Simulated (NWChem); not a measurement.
# Single-point calculation, with input and output: SiHClO

- system: SiHClO
- method: revPBE/aug-cc-pVDZ, RKS (NWChem 7.3.0)

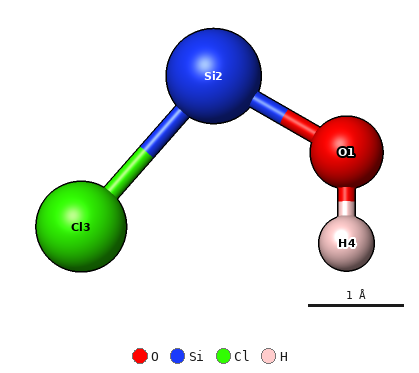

The input geometry (ball-and-stick view, seen on its broad side; atoms are numbered from 1 in the order of the input). Bond lengths as drawn: Cl–Si 2.11 Å, H–O 0.96 Å and O–Si 1.64 Å.

## Results in brief

- outcome: converged
- total energy: −825.431651 hartree
- basis functions: 86
- dipole moment: 0.96 D
- hardware: 1 thread of Intel Xeon (Sapphire Rapids), 16 GiB of memory available, shared host
- wall time: 32 s
- peak memory: 0.11 GiB

## Input
```
start nw
memory total 2200 mb

geometry units angstroms noautosym nocenter noautoz
  O     2.434360    1.524680   -1.393410
  Si    3.439040    2.748590   -1.807500
  Cl    2.399820    3.603730   -3.433180
  H     1.616520    1.380120   -1.880510
end

basis spherical bse
  * library aug-cc-pVDZ
end

dft
  xc revpbe cpbe96
  mult 1
  grid fine
  convergence energy 1e-08
  iterations 100
  mulliken
  noprint "final vectors analysis"
end

task dft energy
```

Launched with:
```bash
nwchem nw.nw > nw.out
```

## Log
```
Northwest Computational Chemistry Package (NWChem) 7.3.0
             --------------------------------------------------------

           Job information
           ---------------

    nwchem branch   = 7.3.0
    use scalapack   = T
    input           = nw.nw
    prefix          = nw.
    data base       = ./nw.db
    status          = startup
    nproc           =        1

           Memory information
           ------------------

    heap     =     72089598 doubles =      550.0 Mbytes
    stack    =     72089595 doubles =      550.0 Mbytes
    global   =    144179200 doubles =     1100.0 Mbytes (distinct from heap & stack)
    total    =    288358393 doubles =     2200.0 Mbytes
    verify   = yes
    hardfail = no

           Directory information
           ---------------------

  0 permanent = .
  0 scratch   = .

                                NWChem Input Module
                                -------------------

 Scaling coordinates for geometry "geometry" by  1.889725989
 (inverse scale =  0.529177249)

                             Geometry "geometry" -> ""
                             -------------------------

 Output coordinates in angstroms (scale by  1.889725989 to convert to a.u.)

  No.       Tag          Charge          X              Y              Z
 ---- ---------------- ---------- -------------- -------------- --------------
    1 O                    8.0000     2.43436000     1.52468000    -1.39341000
    2 Si                  14.0000     3.43904000     2.74859000    -1.80750000
    3 Cl                  17.0000     2.39982000     3.60373000    -3.43318000
    4 H                    1.0000     1.61652000     1.38012000    -1.88051000

      Atomic Mass
      -----------

      O                 15.994910
      Si                27.976930
      Cl                34.968850
      H                  1.007825

 Effective nuclear repulsion energy (a.u.)     131.4279002175

            Nuclear Dipole moment (a.u.)
            ----------------------------
        X                 Y               Z
 ---------------- ---------------- ----------------
   207.9358101808   214.1460733889  -182.7305504588

            XYZ format geometry
            -------------------
     4
 geometry
 O                     2.43436000     1.52468000    -1.39341000
 Si                    3.43904000     2.74859000    -1.80750000
 Cl                    2.39982000     3.60373000    -3.43318000
 H                     1.61652000     1.38012000    -1.88051000

 ==============================================================================
                                internuclear distances
 ------------------------------------------------------------------------------
       center one      |      center two      | atomic units |  angstroms
 ------------------------------------------------------------------------------
    2 Si               |   1 O                |     3.09293  |     1.63671
    3 Cl               |   2 Si               |     3.98821  |     2.11047
    4 H                |   1 O                |     1.81947  |     0.96282
 ------------------------------------------------------------------------------
                         number of included internuclear distances:          3
 ==============================================================================

 ==============================================================================
                                 internuclear angles
 ------------------------------------------------------------------------------
        center 1       |       center 2       |       center 3       |  degrees
 ------------------------------------------------------------------------------
    2 Si               |   1 O                |   4 H                |   120.38
    1 O                |   2 Si               |   3 Cl               |   101.28
 ------------------------------------------------------------------------------
                            number of included internuclear angles:          2
 ==============================================================================

 Summary of "ao basis" -> "" (spherical)
 ------------------------------------------------------------------------------
       Tag                 Description            Shells   Functions and Types
 ---------------- ------------------------------  ------  ---------------------
 *                        aug-cc-pVDZ                 on all atoms

  pbe96 is a nonlocal functional; adding pw91lda local functional.

                                 NWChem DFT Module
                                 -----------------

                      Basis "ao basis" -> "ao basis" (spherical)
                      -----
  [basis functions not shown]

 Summary of "ao basis" -> "ao basis" (spherical)
 ------------------------------------------------------------------------------
       Tag                 Description            Shells   Functions and Types
 ---------------- ------------------------------  ------  ---------------------
 O                        aug-cc-pVDZ                9       23   4s3p2d
 Si                       aug-cc-pVDZ               11       27   5s4p2d
 Cl                       aug-cc-pVDZ               11       27   5s4p2d
 H                        aug-cc-pVDZ                5        9   3s2p

 Summary of "ao basis" -> "ao basis" (spherical)
 ------------------------------------------------------------------------------
       Tag                 Description            Shells   Functions and Types
 ---------------- ------------------------------  ------  ---------------------
 O                        aug-cc-pVDZ                9       23   4s3p2d
 Si                       aug-cc-pVDZ               11       27   5s4p2d
 Cl                       aug-cc-pVDZ               11       27   5s4p2d
 H                        aug-cc-pVDZ                5        9   3s2p

  Caching 1-el integrals
  itol2e modified to match energy
  convergence criterion.
  tol_rho modified to match energy
  convergence criterion.

            General Information
            -------------------
          SCF calculation type: DFT
          Wavefunction type:  closed shell.
          No. of atoms     :     4
          No. of electrons :    40
           Alpha electrons :    20
            Beta electrons :    20
          Charge           :     0
          Spin multiplicity:     1
          Use of symmetry is: off; symmetry adaption is: off
          Maximum number of iterations: 100
          AO basis - number of functions:    86
                     number of shells:    36
          Convergence on energy requested:  1.00D-08
          Convergence on density requested:  1.00D-05
          Convergence on gradient requested:  5.00D-04

              XC Information
              --------------
                        RevPBE Exchange Functional  1.000
            Perdew 1991 LDA Correlation Functional  1.000 local
           PerdewBurkeErnz. Correlation Functional  1.000 non-local

             Grid Information
             ----------------
          Grid used for XC integration:  fine
          Radial quadrature: Mura-Knowles
          Angular quadrature: Lebedev.
          Tag              B.-S. Rad. Rad. Pts. Rad. Cut. Ang. Pts.
          ---              ---------- --------- --------- ---------
          O                   0.60       70          12.0       590
          Si                  1.10      123          14.0       770
          Cl                  1.00      123          13.0       770
          H                   0.35       60          14.0       590
          Grid pruning is: on
          Number of quadrature shells:   376
          Spatial weights used:  Erf1

          Convergence Information
          -----------------------
          Convergence aids based upon iterative change in
          total energy or number of iterations.
          Levelshifting, if invoked, occurs when the
          HOMO/LUMO gap drops below (HL_TOL):  1.00D-02
          DIIS, if invoked, will attempt to extrapolate
          using up to (NFOCK): 10 stored Fock matrices.

                    Damping( 0%)  Levelshifting(0.5)       DIIS
                  --------------- ------------------- ---------------
          dE  on:    start            ASAP                start
          dE off:    2 iters        100 iters           100 iters

      Screening Tolerance Information
      -------------------------------
          Density screening/tol_rho:  1.00D-11
          AO Gaussian exp screening on grid/accAOfunc:  18
          CD Gaussian exp screening on grid/accCDfunc:  20
          XC Gaussian exp screening on grid/accXCfunc:  20
          Schwarz screening/accCoul:  1.00D-09

      Superposition of Atomic Density Guess
      -------------------------------------

 Sum of atomic energies:        -823.57825748

      Non-variational initial energy
      ------------------------------

 Total energy =    -824.110742
 1-e energy   =   -1400.539083
 2-e energy   =     445.000441
 HOMO         =      -0.282611
 LUMO         =      -0.035075

   Time after variat. SCF:      1.4

     ---------------------------------------------
      Total Density - Mulliken Population Analysis
     ---------------------------------------------

    Atom       Charge   Shell Charges
 -----------   ------   -------------------------------------------------------
    1 O    8     8.95   2.00  0.87  0.89  0.09  3.08  1.90  0.12  0.00 -0.00
    2 Si  14    12.82   2.00  2.02  0.92  0.83  0.11  6.00  0.64  0.19 -0.00  0.16 -0.05
    3 Cl  17    17.55   2.00  2.01  0.95  0.98  0.02  6.00  3.18  2.34  0.05  0.01  0.01
    4 H    1     0.68   0.58  0.04 -0.02  0.07  0.00
   Time prior to 1st pass:      1.4

 Grid_pts file          = ./nw.gridpts.0
 Record size in doubles =  12289        No. of grid_pts per rec  =   3070
 Max. records in memory =    105        Max. recs in file   = *********

           Memory utilization after 1st SCF pass:
           Heap Space remaining (MW):       37.24            37239558
          Stack Space remaining (MW):       72.09            72088988

   convergence    iter        energy       DeltaE   RMS-Dens  Diis-err    time
 ---------------- ----- ----------------- --------- --------- ---------  ------
 d= 0,ls=0.0,diis     1   -825.3574000173 -9.57D+02  1.87D-02  6.55D-01     4.2
 d= 0,ls=0.0,diis     2   -825.0358862779  3.22D-01  1.22D-02  3.50D+00     6.8
 d= 0,ls=0.0,diis     3   -825.4191524431 -3.83D-01  3.97D-03  9.58D-02     9.4
 d= 0,ls=0.0,diis     4   -825.4245495503 -5.40D-03  1.85D-03  4.31D-02    12.1
 d= 0,ls=0.0,diis     5   -825.4315369916 -6.99D-03  2.62D-04  7.96D-04    14.9
  Resetting Diis
 d= 0,ls=0.0,diis     6   -825.4316443582 -1.07D-04  6.75D-05  3.94D-05    17.6
 d= 0,ls=0.0,diis     7   -825.4316503541 -6.00D-06  2.87D-05  2.46D-06    20.3
 d= 0,ls=0.0,diis     8   -825.4316500592  2.95D-07  1.79D-05  4.88D-06    23.0
 d= 0,ls=0.0,diis     9   -825.4316506866 -6.27D-07  4.43D-06  4.23D-07    25.7
 d= 0,ls=0.0,diis    10   -825.4316507293 -4.27D-08  1.23D-06  1.78D-08    28.4
 d= 0,ls=0.0,diis    11   -825.4316507313 -1.99D-09  3.61D-07  1.64D-09    31.1

         Total DFT energy =     -825.431650731292
      One electron energy =    -1402.260136650640
           Coulomb energy =      503.346984293104
    Exchange-Corr. energy =      -57.946398591296
 Nuclear repulsion energy =      131.427900217540

 Numeric. integr. density =       39.999999688256

     Total iterative time =     29.7s

     ---------------------------------------------
      Total Density - Mulliken Population Analysis
     ---------------------------------------------

    Atom       Charge   Shell Charges
 -----------   ------   -------------------------------------------------------
    1 O    8     8.49   2.01  0.83  0.90  0.15  2.86  1.60  0.13  0.01 -0.00
    2 Si  14    13.33   2.00  2.04  0.96  0.76  0.09  6.01  1.01  0.25 -0.01  0.25 -0.05
    3 Cl  17    17.33   2.00  2.04  0.95  0.97  0.03  6.01  3.08  2.13  0.08  0.02  0.02
    4 H    1     0.86   0.75  0.01 -0.01  0.08  0.03

     -------------------------------------------
      Total Density - Lowdin Population Analysis
     -------------------------------------------

    Atom       Charge   Shell Charges
 -----------   ------   -------------------------------------------------------
    1 O    8     8.25   1.91  0.79  0.56  0.14  2.66  1.71  0.34  0.01  0.14
    2 Si  14    13.54   2.00  1.72  0.83  0.47  0.16  5.89  1.01  0.62  0.06  0.41  0.37
    3 Cl  17    17.04   2.00  1.78  1.01  0.75  0.18  5.97  2.92  2.02  0.29  0.01  0.11
    4 H    1     1.17   0.49  0.13  0.06  0.19  0.30

 center of mass
 --------------
 x =   5.21662144 y =   5.40557810 z =  -4.60457249

 moments of inertia (a.u.)
 ------------------
         406.878276209097          10.082141160809         -65.810825002238
          10.082141160809         299.865348821468         182.086638392424
         -65.810825002238         182.086638392424         253.072364986913

     Multipole analysis of the density
     ---------------------------------

     L   x y z        total         alpha         beta         nuclear
     -   - - -        -----         -----         ----         -------
     0   0 0 0     -0.000000    -20.000000    -20.000000     40.000000

     1   1 0 0     -0.245432   -104.090621   -104.090621    207.935810
     1   0 1 0     -0.274819   -107.210446   -107.210446    214.146073
     1   0 0 1      0.078139     91.404345     91.404345   -182.730550

     2   2 0 0    -24.995437   -572.271448   -572.271448   1119.547460
     2   1 1 0     -1.816089   -556.708961   -556.708961   1111.601833
     2   1 0 1      0.825895    459.767021    459.767021   -918.708147
     2   0 2 0    -26.574262   -632.947442   -632.947442   1239.320623
     2   0 1 1      3.285995    536.361219    536.361219  -1069.436444
     2   0 0 2    -25.513063   -486.247806   -486.247806    946.982549

 Task  times  cpu:       31.1s     wall:       31.1s
 Total times  cpu:       31.1s     wall:       31.1s
```

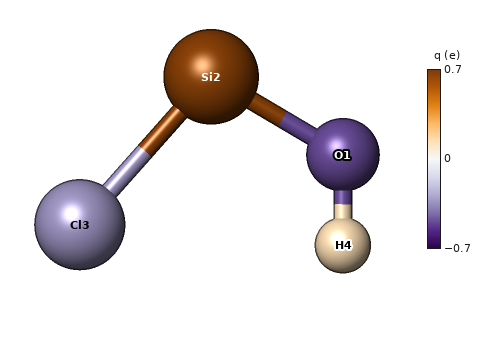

Mulliken charges, as the colour of each atom (ball-and-stick view, seen at an oblique angle; atoms are numbered from 1 in the order of the input). By element: O −0.49, Si +0.67, Cl −0.33 and H +0.14 e.
